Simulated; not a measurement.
# Si2GeC3: one candidate of a structure search, part 3 of 3

Where does this trial cell of Si2GeC3 go when cell and atoms are let free?

DFT PBE, scalar-relativistic, plane waves, PAW.

**5. Full relaxation**

The end of the coarse run is made exact in the group found at a tolerance of 0.06 Å and reduced to its primitive cell.

Input file input.yaml:

```yaml
crystal:
  lattice:
    - [6.055245904, 0.0, 0.0]
    - [-3.027622952, 5.243996779, 0.0]
    - [0.0, 0.0, 2.8369890305]
  atoms:
    - { symbol: Si, position: [0.3333333333, 0.6666666667, 0.5] }
    - { symbol: Si, position: [0.6666666667, 0.3333333333, 0.5] }
    - { symbol: Ge, position: [0.0, 0.0, 0.0] }
    - { symbol: C, position: [0.5, 0.0, 0.5] }
    - { symbol: C, position: [0.0, 0.5, 0.5] }
    - { symbol: C, position: [0.5, 0.5, 0.5] }
basis:
  ecutwfc: 420
kpoints:
  mp_grid: { grid: [6, 6, 14] }
hamiltonian:
  xc: pbe
scf:
  occupations: { method: gaussian, width: 0.1 }
output:
  forces: true
  stress: true
  eigenvalues: true
  write_density: true
  write_potential: true
  elf: true
  volumetric_format: npy
relax:
  adjacent_minimum: "off"
  f_tol: 0.01
  max_steps: 80
  cell: { stress_tol: 0.05 }
```

Command:

```
$ dft run input.yaml --threads 1 --pin off --max-ram 2560MiB --backend cpu --events-out ev --progress --plain --runs-dir out
```

What it wrote:

```text
Warning: RAYON_NUM_THREADS=1 ignored (pool sized by the plan → 1); use --threads N
Engine: dft, aarch64-unknown-linux-gnu
Pseudopotentials: kind: paw
Pseudopotential: Si, paw, valence charge 4, recommended cutoff 420 eV (normal), Si.paw
Pseudopotential: Ge, paw, valence charge 14, recommended cutoff 420 eV (normal), Ge.paw
Pseudopotential: C, paw, valence charge 4, recommended cutoff 420 eV (normal), C.paw
Functional definition: PBE
  parameter kappa = 0.804
  parameter beta = 0.06672455060314922
  exchange = pbe_x(kappa = kappa, mu = beta*pi^2/3)
  correlation = pbe_c(beta = beta)
Crystal: 6 atoms, lattice volume = 90.085 Å³
Basis set: ecut = 420 eV, 1779 PW (Γ), exchange–correlation on 90×90×40 points (8 copies of the dense FFT grid, shifted against one another)
Bands: 23, of which v1, the nominal top of the filled ones, is band 17 counted from 1 (16 counted from 0)
Symmetry: 24 space group operations
Space group: P6/mmm (ITA 191), of the structure as read, at distance tolerance 4.5e-5 Å
k-points: 56 of 504
Non-local potential: Si, projectors of the file, l = 0: 2, l = 1: 2, l = 2: 2
Non-local potential: Ge, projectors of the file, l = 0: 2, l = 1: 2, l = 2: 3, l = 3: 1
Non-local potential: C, projectors of the file, l = 0: 2, l = 1: 2, l = 2: 1
PAW form: soft (Blöchl's): semilocal exchange-correlation on the pseudo side does not see the compensation charge
PAW one-centre angular grid: Si, 110 points (default); XC on 64 Gauss nodes
PAW one-centre angular grid: Ge, 590 points (default); XC on 64 Gauss nodes
PAW one-centre angular grid: C, 110 points (default); XC on 64 Gauss nodes
Initial density: superposition of atomic densities (neutral atoms: chi_scale 0, normalization atom), corrected by the library's trained network
Initial wavefunctions: pseudopotential atomic-orbital guess
Functional: x = pbe(κ = 0.804, μ = 0.2195149727645171), c = pbe(β = 0.06672455060314922)
SCF iter   1: F=—  HF=-6310.350326 eV  |F-HF|=—  |Δ(HF+E_count)|=         —  Δρ=7.72e-3  dr2=9.34e-2  ethr=1.77e-3  ⟨swp⟩=6.5  Hψ=6751  notcnv=0
preconditioner: auto → Kerker (q_TF=auto, 2.319 Å⁻¹)  [metal: Δε(μ)=0.006 eV  Ē_g=8.076 eV  σ=0.100 eV  W_gap=0.03  n_scr=14 (ndim 8)  ℏωp=19.2 eV  f_vac=0.000  D(μ)=3.86/eV (n_scr^D=32)]
SCF iter   2: F=—  HF=-6310.338614 eV  |F-HF|=—  |Δ(HF+E_count)|=   1.17e-2  Δρ=3.82e-3  dr2=2.46e-2  ethr=2.75e-4  ⟨swp⟩=1.0  Hψ=1736  notcnv=0
SCF iter   3: F=—  HF=-6310.334239 eV  |F-HF|=—  |Δ(HF+E_count)|=   4.37e-3  Δρ=7.12e-4  dr2=1.21e-3  ethr=7.24e-5  ⟨swp⟩=2.1  Hψ=1789  notcnv=0
SCF iter   4: F=—  HF=-6310.334061 eV  |F-HF|=—  |Δ(HF+E_count)|=   1.78e-4  Δρ=2.99e-4  dr2=1.29e-4  ethr=3.56e-6  ⟨swp⟩=2.0  Hψ=1826  notcnv=0
SCF iter   5: F=—  HF=-6310.334036 eV  |F-HF|=—  |Δ(HF+E_count)|=   2.50e-5  Δρ=1.13e-4  dr2=1.07e-5  ethr=3.79e-7  ⟨swp⟩=2.0  Hψ=1587  notcnv=0
SCF iter   6: F=—  HF=-6310.334187 eV  |F-HF|=—  |Δ(HF+E_count)|=   1.51e-4  Δρ=2.26e-5  dr2=5.49e-7  ethr=3.13e-8  ⟨swp⟩=2.0  Hψ=2165  notcnv=0
SCF iter   7: F=-6310.334187 eV  HF=-6310.334187 eV  |F-HF|=1.35e-9  |Δ(HF+E_count)|=   1.75e-7  Δρ=2.99e-6  dr2=1.18e-8  ethr=2.94e-10  ⟨swp⟩=11.3  Hψ=8674  notcnv=0
SCF 1 converged in 7 iterations: F = -6310.334187 eV  dr2 = 1.18e-8
relax step   1: F+E_penalty+E_count = -6310.33418713 eV  Δ(F+E_penalty+E_count) = +0.000e0 eV  max|allowed force component| = 1.018e-16 eV/Å  Δτ_max = 0.0000 Å  P = -0.274 GPa  Ω = 90.085 Å³  (7 SCF iters, dr2 threshold 1.00e-7 eV, accepted)
Crystal: 6 atoms, lattice volume = 88.809 Å³
Basis set: ecut = 420 eV, 1731 PW (Γ), exchange–correlation on 90×90×40 points (8 copies of the dense FFT grid, shifted against one another)
Initial density: handed on by an earlier stage of this run
Initial wavefunctions: those handed on with the density
iter 1 solved again at ethr=1.06e-5 eV; its pass at ethr=3.10e-3 eV (dr2=3.59e-3 eV) is discarded
SCF iter   1: F=—  HF=-6310.345710 eV  |F-HF|=—  |Δ(HF+E_count)|=         —  Δρ=2.11e-3  dr2=3.56e-3  ethr=1.06e-5  ⟨swp⟩=1.4  Hψ=7438  notcnv=0
preconditioner: auto → Kerker (q_TF=auto, 2.325 Å⁻¹)  [metal: Δε(μ)=0.005 eV  Ē_g=8.136 eV  σ=0.100 eV  W_gap=0.03  n_scr=14 (ndim 8)  ℏωp=19.3 eV  f_vac=0.000  D(μ)=3.10/eV (n_scr^D=20)]
SCF iter   2: F=—  HF=-6310.345225 eV  |F-HF|=—  |Δ(HF+E_count)|=   4.85e-4  Δρ=1.13e-3  dr2=1.27e-3  ethr=1.05e-5  ⟨swp⟩=1.0  Hψ=1288  notcnv=0
SCF iter   3: F=—  HF=-6310.344942 eV  |F-HF|=—  |Δ(HF+E_count)|=   2.83e-4  Δρ=1.74e-4  dr2=2.52e-5  ethr=3.74e-6  ⟨swp⟩=1.7  Hψ=1599  notcnv=0
SCF iter   4: F=—  HF=-6310.345075 eV  |F-HF|=—  |Δ(HF+E_count)|=   1.33e-4  Δρ=6.79e-5  dr2=2.58e-6  ethr=7.41e-8  ⟨swp⟩=2.0  Hψ=2158  notcnv=0
iter 5 did not close the SCF: its close was put off for the readings that it lacked (scf_convergence_deferred on its scf_iter line)
SCF iter   5: F=-6310.345073 eV  HF=-6310.345073 eV  |F-HF|=1.99e-7  |Δ(HF+E_count)|=   2.41e-6  Δρ=2.11e-5  dr2=3.33e-7  ethr=7.59e-9  ⟨swp⟩=2.0  Hψ=1976  notcnv=0
SCF iter   6: F=-6310.345073 eV  HF=-6310.345073 eV  |F-HF|=3.53e-8  |Δ(HF+E_count)|=   2.18e-7  Δρ=8.63e-6  dr2=6.05e-8  ethr=9.81e-10  ⟨swp⟩=6.5  Hψ=8059  notcnv=0
SCF 2 converged in 6 iterations: F = -6310.345073 eV  dr2 = 6.05e-8
relax step   2: F+E_penalty+E_count = -6310.34507277 eV  Δ(F+E_penalty+E_count) = -1.089e-2 eV  max|allowed force component| = 3.547e-17 eV/Å  Δτ_max = 0.0000 Å  P = +0.270 GPa  Ω = 88.809 Å³  energy of the carried Pulay correction = +1.372e-3 eV  (6 SCF iters, dr2 threshold 6.00e-7 eV, accepted)
Crystal: 6 atoms, lattice volume = 88.043 Å³
iter 1 solved again at ethr=1.83e-5 eV; its pass at ethr=3.10e-3 eV (dr2=6.23e-3 eV) is discarded
SCF iter   1: F=—  HF=-6310.348823 eV  |F-HF|=—  |Δ(HF+E_count)|=         —  Δρ=2.07e-3  dr2=6.00e-3  ethr=1.83e-5  ⟨swp⟩=1.1  Hψ=7341  notcnv=0
preconditioner: auto → Kerker (q_TF=auto, 2.328 Å⁻¹)  [metal: Δε(μ)=0.009 eV  Ē_g=8.150 eV  σ=0.100 eV  W_gap=0.05  n_scr=14 (ndim 8)  ℏωp=19.4 eV  f_vac=0.000  D(μ)=3.44/eV (n_scr^D=32)]
SCF iter   2: F=—  HF=-6310.348133 eV  |F-HF|=—  |Δ(HF+E_count)|=   6.90e-4  Δρ=1.09e-3  dr2=1.90e-3  ethr=1.76e-5  ⟨swp⟩=1.0  Hψ=1288  notcnv=0
SCF iter   3: F=—  HF=-6310.347801 eV  |F-HF|=—  |Δ(HF+E_count)|=   3.32e-4  Δρ=1.40e-4  dr2=3.29e-5  ethr=5.60e-6  ⟨swp⟩=1.0  Hψ=1288  notcnv=0
SCF iter   4: F=—  HF=-6310.347911 eV  |F-HF|=—  |Δ(HF+E_count)|=   1.10e-4  Δρ=5.63e-5  dr2=1.44e-6  ethr=9.66e-8  ⟨swp⟩=2.0  Hψ=2180  notcnv=0
iter 5 did not close the SCF: its close was put off for the readings that it lacked (scf_convergence_deferred on its scf_iter line)
SCF iter   5: F=-6310.347909 eV  HF=-6310.347909 eV  |F-HF|=8.68e-8  |Δ(HF+E_count)|=   1.52e-6  Δρ=2.29e-5  dr2=3.69e-7  ethr=4.24e-9  ⟨swp⟩=2.0  Hψ=2087  notcnv=0
SCF iter   6: F=-6310.347910 eV  HF=-6310.347910 eV  |F-HF|=1.95e-8  |Δ(HF+E_count)|=   1.70e-7  Δρ=5.71e-6  dr2=3.24e-8  ethr=1.09e-9  ⟨swp⟩=6.6  Hψ=7948  notcnv=0
SCF 3 converged in 6 iterations: F = -6310.347910 eV  dr2 = 3.24e-8
relax step   3: F+E_penalty+E_count = -6310.34790960 eV  Δ(F+E_penalty+E_count) = -2.837e-3 eV  max|allowed force component| = 4.279e-17 eV/Å  Δτ_max = 0.0000 Å  P = +0.217 GPa  Ω = 88.043 Å³  energy of the carried Pulay correction = +2.198e-3 eV  (6 SCF iters, dr2 threshold 6.00e-7 eV, accepted)
[... 11 lines left out ...]
relax step   4: F+E_penalty+E_count = -6310.34773742 eV  Δ(F+E_penalty+E_count) = +1.722e-4 eV  max|allowed force component| = 7.941e-17 eV/Å  Δτ_max = 0.0000 Å  P = -0.085 GPa  Ω = 88.417 Å³  energy of the carried Pulay correction = +1.788e-3 eV  (6 SCF iters, dr2 threshold 1.83e-7 eV, accepted)
[... 12 lines left out ...]
relax step   5: F+E_penalty+E_count = -6310.34781979 eV  Δ(F+E_penalty+E_count) = -8.237e-5 eV  max|allowed force component| = 1.827e-16 eV/Å  Δτ_max = 0.0000 Å  P = +0.000 GPa  Ω = 88.356 Å³  energy of the carried Pulay correction = +1.855e-3 eV  (6 SCF iters, dr2 threshold 2.94e-8 eV, accepted)
[... 11 lines left out ...]
relax step   6: F+E_penalty+E_count = -6310.34638901 eV  Δ(F+E_penalty+E_count) = +1.431e-3 eV  max|allowed force component| = 1.519e-16 eV/Å  Δτ_max = 0.0000 Å  P = -0.026 GPa  Ω = 88.356 Å³  stress off target by 6.34e-2 GPa  SCF on the basis re-selected at this cell (its energy is not comparable with the rows above)  (6 SCF iters)
[... 12 lines left out ...]
relax step   7: F+E_penalty+E_count = -6310.34647238 eV  Δ(F+E_penalty+E_count) = -8.337e-5 eV  max|allowed force component| = 4.780e-17 eV/Å  Δτ_max = 0.0000 Å  P = +0.000 GPa  Ω = 88.291 Å³  energy of the carried Pulay correction = +6.834e-5 eV  (6 SCF iters, dr2 threshold 1.01e-8 eV, accepted)
iter 1 solved again at ethr=4.02e-7 eV; its pass at ethr=3.10e-3 eV (dr2=1.37e-4 eV) is discarded
SCF iter   1: F=—  HF=-6310.346300 eV  |F-HF|=—  |Δ(HF+E_count)|=         —  Δρ=3.11e-6  dr2=3.11e-9  ethr=4.02e-7  ⟨swp⟩=2.9  Hψ=9638  notcnv=0
eigensolver tolerance schedule: the retry pair's looser diagonalisation over-reported the residual by 44030.13 of it (diagonalisation noise at an unbounded share of the residual, at the tolerance the schedule requests for it); recorded, not acted on — ethr = c·dr2/N_el stays at c = 1.0e-1
preconditioner: auto → Kerker (q_TF=auto, 2.327 Å⁻¹)  [metal: Δε(μ)=0.001 eV  Ē_g=8.147 eV  σ=0.100 eV  W_gap=0.00  n_scr=14 (ndim 8)  ℏωp=19.4 eV  f_vac=0.000  D(μ)=3.36/eV (n_scr^D=32)]
SCF iter   2: F=—  HF=-6310.346414 eV  |F-HF|=—  |Δ(HF+E_count)|=   1.14e-4  Δρ=1.47e-6  dr2=5.09e-10  ethr=9.13e-12  ⟨swp⟩=3.6  Hψ=3082  notcnv=0
SCF iter   3: F=—  HF=-6310.346414 eV  |F-HF|=—  |Δ(HF+E_count)|=   1.04e-9  Δρ=9.01e-7  dr2=2.07e-10  ethr=1.50e-12  ⟨swp⟩=1.4  Hψ=1493  notcnv=0
iter 4 did not close the SCF: its close was put off for the readings that it lacked (scf_convergence_deferred on its scf_iter line)
SCF iter   4: F=-6310.346414 eV  HF=-6310.346414 eV  |F-HF|=1.82e-12  |Δ(HF+E_count)|=  6.08e-10  Δρ=6.52e-8  dr2=3.47e-12  ethr=1.00e-12  ⟨swp⟩=2.2  Hψ=1924  notcnv=0
iter 5 did not close the SCF: its close was put off for the readings that it lacked (scf_convergence_deferred on its scf_iter line)
SCF iter   5: F=-6310.346414 eV  HF=-6310.346414 eV  |F-HF|=1.82e-12  |Δ(HF+E_count)|=  3.64e-12  Δρ=3.19e-8  dr2=8.57e-13  ethr=1.00e-12  ⟨swp⟩=1.0  Hψ=1288  notcnv=0
iter 6 did not close the SCF: its close was put off for the readings that it lacked (scf_convergence_deferred on its scf_iter line)
SCF iter   6: F=-6310.346414 eV  HF=-6310.346414 eV  |F-HF|=1.82e-12  |Δ(HF+E_count)|=  3.64e-12  Δρ=7.38e-9  dr2=4.43e-14  ethr=1.00e-12  ⟨swp⟩=1.0  Hψ=1288  notcnv=0
iter 7 did not close the SCF: its close was put off for the readings that it lacked (scf_convergence_deferred on its scf_iter line)
SCF iter   7: F=-6310.346414 eV  HF=-6310.346414 eV  |F-HF|=0.00e0  |Δ(HF+E_count)|=  1.82e-12  Δρ=2.32e-9  dr2=5.32e-15  ethr=1.00e-12  ⟨swp⟩=1.0  Hψ=1288  notcnv=0
SCF iter   8: F=-6310.346414 eV  HF=-6310.346414 eV  |F-HF|=1.82e-12  |Δ(HF+E_count)|=  1.82e-12  Δρ=1.34e-9  dr2=9.39e-16  ethr=1.00e-12  ⟨swp⟩=2.1  Hψ=3454  notcnv=0
SCF 8 converged in 8 iterations: F = -6310.346414 eV  dr2 = 9.39e-16
relax step   8: F+E_penalty+E_count = -6310.34641379 eV  Δ(F+E_penalty+E_count) = +5.859e-5 eV  max|allowed force component| = 5.474e-17 eV/Å  Δτ_max = 0.0000 Å  P = -0.000 GPa  Ω = 88.291 Å³  stress off target by 4.42e-3 GPa  SCF on the basis re-selected at this cell (its energy is not comparable with the rows above)  (8 SCF iters)
basis re-selected at this cell: Δ(F+E_penalty+E_count) = +5.859e-5 eV, ΔP = -0.001 GPa vs the last step (what re-selecting the basis moved, of the pressure what is left beyond the Pulay correction that the steps carried, after the strain that the cell walked since its last selection, with what the two solves' SCF thresholds leave and, on support functions, any second-order correction that the steps lacked; it is no measure of the basis error at this ecutwfc). This SCF's stress stands 4.42e-3 GPa from its target on what of the cell is left free (relax.cell.stress_tol is 5.00e-2 GPa) and its largest allowed force component is 5.47e-17 eV/Å (relax.f_tol is 1.00e-2 eV/Å): within both
SCF converged after 8 iterations
Free energy (F): -6310.346414 eV
Harris-Foulkes:  -6310.346414 eV  (|F-HF|=1.82e-12)
Internal energy: -6310.329625 eV  (E = F + TS)
E sigma→0 (E₀):  -6310.338020 eV
Entropy (-TS):   -0.016789 eV (-2.798 meV/atom)
Fermi energy:    6.801523 eV
--- Per-component energies (eV) ---
  E_band       = -164.464048
  E_kinetic    = 449.257068
  E_local      = -2976.066185  (includes V_loc(G=0)·N_el)
  E_nonlocal   = 547.114899
  E_hartree    = 1235.492839
  E_xc         = -325.894514
  E_vxc        = -330.727401  (∫ρ·V_xc dr)
  E_paw        = -3335.801288  (= ΣΔE_a)
  E_vpaw       = -325.028561  (= ΣTr[D̂ρ^β])
  E_aug_tail   = 0.000453  (compensation charges beyond the density's cutoff)
  E_ewald      = -1904.432897
  E_smearing   = -0.016789  (= −TS)
  E_closure    = -0.000000  (closes the sum)
  Σ components = -6310.346414   (vs F -6310.346414, Δ=0.00e0)
--- Forces (eV/Å), atoms counted from 1 ---
  atom   1  Si    -0.00000000    -0.00000000     0.00000000
  atom   2  Si     0.00000000     0.00000000     0.00000000
  atom   3  Ge     0.00000000     0.00000000     0.00000000
  atom   4  C      0.00000000     0.00000000     0.00000000
  atom   5  C     -0.00000000     0.00000000     0.00000000
  atom   6  C     -0.00000000     0.00000000     0.00000000
  max |Σ_I F_I| component: 9.25e-18 eV/Å
--- Stress (GPa, compression-positive) ---
        0.001892       0.000000       0.000000
        0.000000       0.001892      -0.000000
       -0.000000      -0.000000      -0.004422
  P = ⅓ Tr σ = -0.0002 GPa (-0.002 kbar)
--- Band table (eV; the first three rows and the last of 56) ---
  k-point 0: bands = ["-18.5506", "-18.5506", "-18.5037", "-18.4138", "-18.4138", "-7.4877", "-4.2941", "-4.2941", "-3.6832", "-2.1906", "0.9925", "0.9925", "4.1559", "4.1559", "7.4851", "7.4868", "8.0041", "8.9767", "8.9767", "9.2439", "9.2439", "11.9230", "11.9230"]
  k-point 1: bands = ["-18.5503", "-18.5503", "-18.4953", "-18.4167", "-18.4167", "-7.4158", "-4.2374", "-4.2374", "-3.6092", "-2.0999", "1.0536", "1.0536", "4.2117", "4.2117", "6.6775", "7.5240", "8.4990", "8.6613", "8.6613", "9.2683", "9.2683", "11.1642", "12.0170"]
  k-point 2: bands = ["-18.5494", "-18.5494", "-18.4719", "-18.4249", "-18.4249", "-7.2039", "-4.0717", "-4.0717", "-3.3910", "-1.8293", "1.2310", "1.2310", "4.3765", "4.3765", "5.4037", "7.6360", "7.8581", "7.8581", "9.0208", "9.3231", "9.3231", "9.6694", "12.2088"]
  k-point 55: bands = ["-18.5441", "-18.5441", "-18.4725", "-18.4725", "-18.3346", "-4.5393", "-4.5393", "-2.8604", "0.9839", "1.0043", "1.0043", "1.3550", "1.3550", "3.0131", "3.3334", "4.2426", "6.6382", "6.6382", "6.7186", "7.8965", "7.8965", "9.7666", "9.7666"]
--- Relaxed structure (6 steps of the walk, 6 accepted, 2 SCFs on fresh bases) ---
  F+E_penalty+E_count = -6310.34641379 eV   max|allowed force component| = 5.474e-17 eV/Å   (the final SCF, on the basis selected at the relaxed cell)
  cell:  # Å, volume = 88.2905 Å³
    - [6.070612311818316, -2.4388940123318416e-34, 2.5026651549776932e-18]
    - [-3.035306155909158, 5.25730447856124, -1.2513325774888443e-18]
    - [1.1725425695781414e-18, 1.2188423141190833e-33, 2.7664216512572177]
  atoms:
    - { symbol: Si, position: [0.33333333333333337, 0.6666666666666669, 0.5] }
    - { symbol: Si, position: [0.6666666666666667, 0.33333333333333337, 0.5] }
    - { symbol: Ge, position: [7.65757725437665e-35, 1.2675700407443434e-34, -5.800840515978873e-38] }
    - { symbol: C, position: [0.5, -2.626956020053667e-35, 0.5] }
    - { symbol: C, position: [-9.657531311095481e-20, 0.5, 0.5] }
    - { symbol: C, position: [0.5, 0.5, 0.5] }
```

Wall time 61 s (1 thread of Arm Neoverse V1, shared host); peak memory 0.42 GiB.

Relaxation path:

```csv
step,energy from step 1 (eV/cell),largest force component (eV/Å),pressure (GPa),volume (Å³)
1,0.0000,0.0000,-0.27,90.08
2,-0.0109,0.0000,0.27,88.81
3,-0.0137,0.0000,0.22,88.04
4,-0.0135,0.0000,-0.08,88.42
5,-0.0136,0.0000,0.00,88.36
6,-0.0122,0.0000,-0.03,88.36
7,-0.0123,0.0000,0.00,88.29
8,-0.0122,0.0000,0.00,88.29
```

Step 1 is the start. Steps 6, 8 each repeat the geometry before them on a plane-wave basis chosen anew, so the energy can jump there without any move.

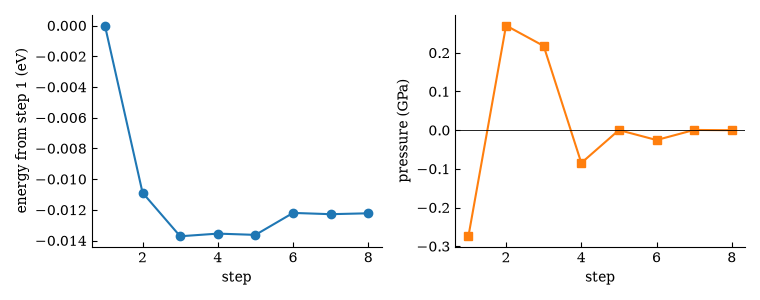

Energy and pressure along the relaxation.

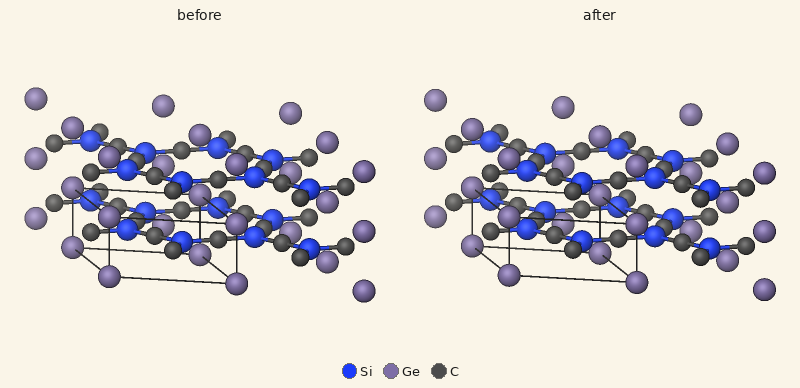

Before and after, at one scale. The change is too small to see at this scale.

|  | before | after | change |
| --- | --- | --- | --- |
| a (Å) | 6.055 | 6.071 | +0.3 % |
| b (Å) | 6.055 | 6.071 | +0.3 % |
| c (Å) | 2.837 | 2.766 | -2.5 % |
| volume (Å³/atom) | 15.01 | 14.72 | -2.0 % |
| shortest distance (Å) | 1.748 | 1.752 | +0.3 % |
| space group (0.01 Å) | P6/mmm | P6/mmm | same |

Forces and stress were held to the start's 24 operations: a distortion of lower symmetry was not tested.

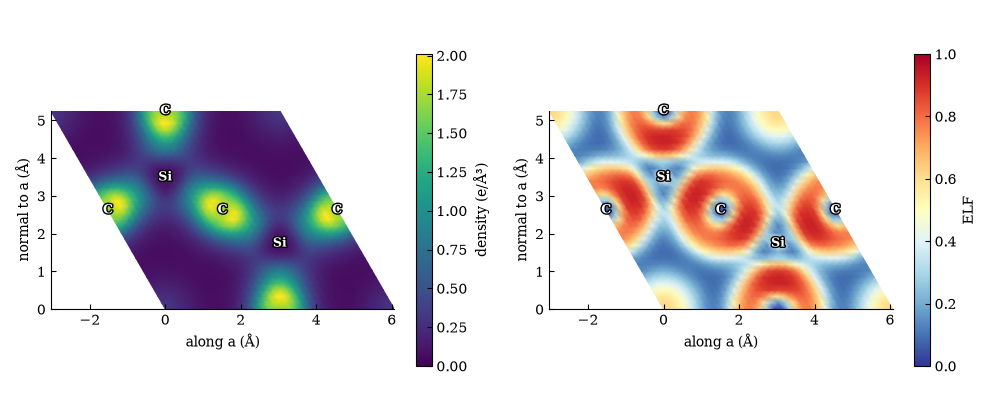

Density (left) and ELF (right) in a lattice plane of the grid's cell (edges 6.07 and 6.07 Å, at 0.500 of the third edge), which holds Si and C. Only atoms in the plane are labelled. Both are smooth fields of the valence electrons: close to the nuclei they are not physical.

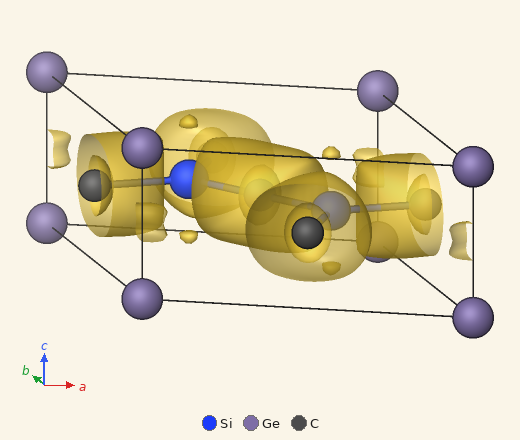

Surface of ELF = 0.56, drawn in one cell.

The highest ELF values outside the cores: 0.93 on the C–Si line, 0.8 Å from C; 0.62 on the Ge–Ge line, 1.4 Å from Ge; 0.57 on the Si–Si line, 1.0 Å from Si.

**6. What came out**

This closing draws on all 3 parts. Changes of volume or cell count from the first structure of part 1.

| quantity | value |
| --- | --- |
| symmetry at the end (tolerance 0.05 Å) | space group P6/mmm (No. 191) |
| conventional cell | a = 6.071 Å, b = 6.071 Å, c = 2.766 Å, α = 90.00°, β = 90.00°, γ = 120.00° |
| volume | 14.72 Å³/atom |
| energy over the elements | +1.52 eV/atom |
| gap on the mesh | none (metal) |

In words: The space group P6/mmm (No. 191) is kept, and the volume per atom grows by 45.9 % from the first guess. With a positive formation energy it can't be a ground state. No finished test with a distortion of lower symmetry is shown, so the end may be a saddle point.
